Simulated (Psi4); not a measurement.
# CH3I (methyl iodide) at CCSD/def2-SVPD (core potential)

What is the vertical electron affinity of CH3I (methyl iodide) at CCSD/def2-SVPD (core potential)? 

The calculation is run with Psi4 1.11.

2 further runs of the same task are left out: 2 set aside as unsound or not needed.

## (1) The structure to begin with

The species is CH3I (5 atoms), meant as a singlet with charge 0. SMILES: `CI`. The shape is that of a PBE0-D4/def2-TZVP optimisation.

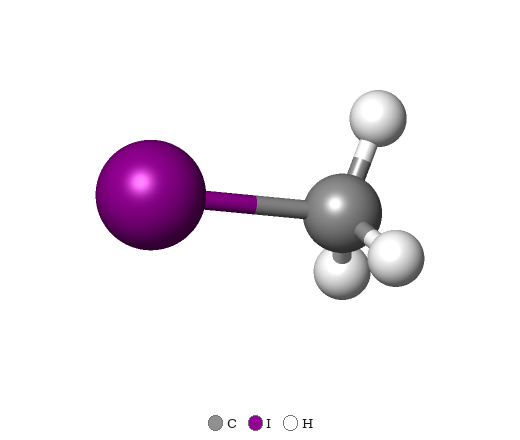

The structure, seen from a chosen angle (carbon grey, iodine purple, hydrogen white).

## (2) A single-point energy at CCSD/def2-SVPD (core potential)

ch3i.dat

```
memory 2.2 GB

molecule m {
  0 1
  C
  I 1 R2
  H 1 R3 2 A3
  H 1 R4 3 A4 2 D4
  H 1 R5 3 A5 4 D5

  R2 = 2.128963
  R3 = 1.085552
  A3 = 107.69756
  R4 = 1.085558
  A4 = 111.18526
  D4 = -117.76762
  R5 = 1.085549
  A5 = 111.18578
  D5 = -124.46407
  symmetry c1
}

set basis def2-SVPD
set reference rhf
set puream true
set e_convergence 1e-09
set d_convergence 1e-08
set scf_type pk
set num_frozen_docc 5

result, w = energy("ccsd", return_wfn=True)
```

Command:

```sh
$ psi4 -i ch3i.dat -o ch3i.out -n 1
```

ch3i.out:

```text
[...]
    !!!  WARNING: ECP capability is in beta. Please check occupations closely.  !!!
[...]
  Running in c1 symmetry.
[...]
  Nuclear repulsion =   61.822915282791776
[...]
  Multiplicity = 1
[...]
  Nalpha       = 17
  Nbeta        = 17
[...]
    Number of basis functions: 79
[...]
   @RHF iter   1:  -335.99547676732249   -2.52788e+00   8.01645e-03 DIIS/ADIIS
[...]
   @RHF iter  11:  -336.23593512925800   -1.47793e-12   2.24581e-09 DIIS
[...]
    Orbital Energies [Eh]
    ---------------------
    Doubly Occupied:
       1A    -11.291126     2A     -7.729749     3A     -5.586044
       4A     -5.574089     5A     -5.574089     6A     -2.281571
       7A     -2.276153     8A     -2.276153     9A     -2.263843
      10A     -2.263843    11A     -0.997361    12A     -0.838415
      13A     -0.607682    14A     -0.607679    15A     -0.467357
      16A     -0.361647    17A     -0.361647
[...]
  @RHF Final Energy:  -336.23593512925800
   => Energetics <=
    Nuclear Repulsion Energy =             61.8229152827917758
    One-Electron Energy =                -693.4008098908270767
    Two-Electron Energy =                 295.3419594787773121
    Total Energy =                       -336.2359351292579959
[...]
 Multipole Moments:
 ------------------------------------------------------------------------------------
     Multipole            Electronic (a.u.)      Nuclear  (a.u.)        Total (a.u.)
 ------------------------------------------------------------------------------------
 L = 1.  Multiply by 2.5417464519 to convert [e a0] to [Debye]
 Dipole X            :         -0.0000220            0.0000233            0.0000013
 Dipole Y            :          0.0000147           -0.0000163           -0.0000016
 Dipole Z            :         22.3805433          -23.1482175           -0.7676742
 Magnitude           :                                                    0.7676742
[...]
      * MP2 total energy                      = -336.521376572468853
[...]
      * CCSD total energy                     = -336.546636798022348
[...]
```

Run time: 9.3 s. Hardware: 1 thread of Intel Xeon 6975P-C (Granite Rapids), shared host; peak memory 0.43 GiB.

## (3) The doublet anion at the same level

calc.dat

```
memory 2200 mb

molecule {
  -1 2
  C     -0.044100    -0.162730     0.153180
  I      0.368060     1.358130    -1.278460
  H      0.760650    -0.889590     0.103440
  H     -0.088230     0.307420     1.130650
  H     -0.996380    -0.613220    -0.108810
  symmetry c1
}

set {
  basis           def2-SVPD
  reference       uhf
  puream          true
  e_convergence   1e-09
  d_convergence   1e-08
  scf_type        pk
  num_frozen_docc 5
  maxiter         100
}

energy_value, wavefunction = energy("ccsd", return_wfn=True)
```

Command:

```sh
$ psi4 -i calc.dat -o calc.out -n 1
```

calc.out:

```text
[...]
    !!!  WARNING: ECP capability is in beta. Please check occupations closely.  !!!
[...]
  Running in c1 symmetry.
[...]
  Nuclear repulsion =   61.822912910671484
[...]
  Multiplicity = 2
[...]
  Nalpha       = 18
  Nbeta        = 17
[...]
    Number of basis functions: 79
[...]
   @UHF iter   1:  -335.74178589342705   -2.33959e+00   1.01565e-02 DIIS/ADIIS
[...]
   @UHF iter  19:  -336.18450207838271   -1.04592e-11   5.01222e-09 DIIS
[...]
   @S^2 Observed:                7.616482407E-01
[...]
    Orbital Energies [Eh]
    ---------------------
    Alpha Occupied:
       1A    -11.098507     2A     -7.549661     3A     -5.404634
       4A     -5.394442     5A     -5.394442     6A     -2.101226
       7A     -2.095251     8A     -2.095251     9A     -2.084665
      10A     -2.084665    11A     -0.829372    12A     -0.663030
      13A     -0.432646    14A     -0.432643    15A     -0.307125
      16A     -0.189323    17A     -0.189322    18A      0.043133
    Alpha Virtual:
      19A      0.214027    20A      0.214028    21A      0.216604
      22A      0.247541    23A      0.298330    24A      0.332901
      25A      0.332915    26A      0.345942    27A      0.345957
[...]
  @UHF Final Energy:  -336.18450207838271
   => Energetics <=
    Nuclear Repulsion Energy =             61.8229129106714836
    One-Electron Energy =                -699.4635093582468244
    Two-Electron Energy =                 301.4560943691926695
    Total Energy =                       -336.1845020783827067
  UHF NO Occupations:
  HONO-2 :   16  A 1.9997399
  HONO-1 :   17  A 1.9947519
[...]
 Multipole Moments:
 ------------------------------------------------------------------------------------
     Multipole            Electronic (a.u.)      Nuclear  (a.u.)        Total (a.u.)
 ------------------------------------------------------------------------------------
 L = 1.  Multiply by 2.5417464519 to convert [e a0] to [Debye]
 Dipole X            :          4.2251366           -4.4814188           -0.2562822
 Dipole Y            :         15.5906134          -16.5362928           -0.9456794
 Dipole Z            :        -14.6760446           15.5662439            0.8901994
 Magnitude           :                                                    1.3237995
[...]
      * MP2 total energy                      = -336.489352844094867
[...]
      * CCSD total energy                     = -336.512460779246567
[...]
```

Run time: 30 s. Hardware: 1 thread of Intel Xeon 6975P-C (Granite Rapids), shared host; peak memory 0.45 GiB.

## (4) Results

At CCSD/def2-SVPD (core potential), 5 core orbitals frozen:

| quantity | value |
| --- | --- |
| singlet CH3I: total energy | -336.54664 Eh |
| singlet CH3I: HOMO energy (Hartree–Fock orbitals) | -9.84 eV |
| singlet CH3I: LUMO energy (Hartree–Fock orbitals) | 1.54 eV |
| singlet CH3I: HOMO–LUMO gap (Hartree–Fock orbitals) | 11.38 eV |
| singlet CH3I: correlation energy (5 core orbitals frozen) | -310.7 mEh |
| singlet CH3I: T1 diagnostic | 0.008 |
| doublet anion: total energy | -336.51246 Eh |
| doublet anion: HOMO energy (Hartree–Fock orbitals) (highest over α and β) | 1.17 eV |
| doublet anion: LUMO energy (Hartree–Fock orbitals) (lowest over α and β) | 5.45 eV |
| doublet anion: correlation energy (5 core orbitals frozen) | -328.0 mEh |
| doublet anion: ⟨S²⟩ of the reference determinant | 0.762 |
| doublet anion: T1 diagnostic | 0.024 |
| vertical electron affinity (to the doublet anion) | -0.930 eV |

In words: The anion lies 0.93 eV (21.4 kcal/mol) above the neutral: the electron isn't bound at this level, and such a value depends on the basis. The HOMO (doublet anion) lies at positive energy, 1.17 eV: the electron is unbound at this level or held by a compact basis; values depend on the basis.
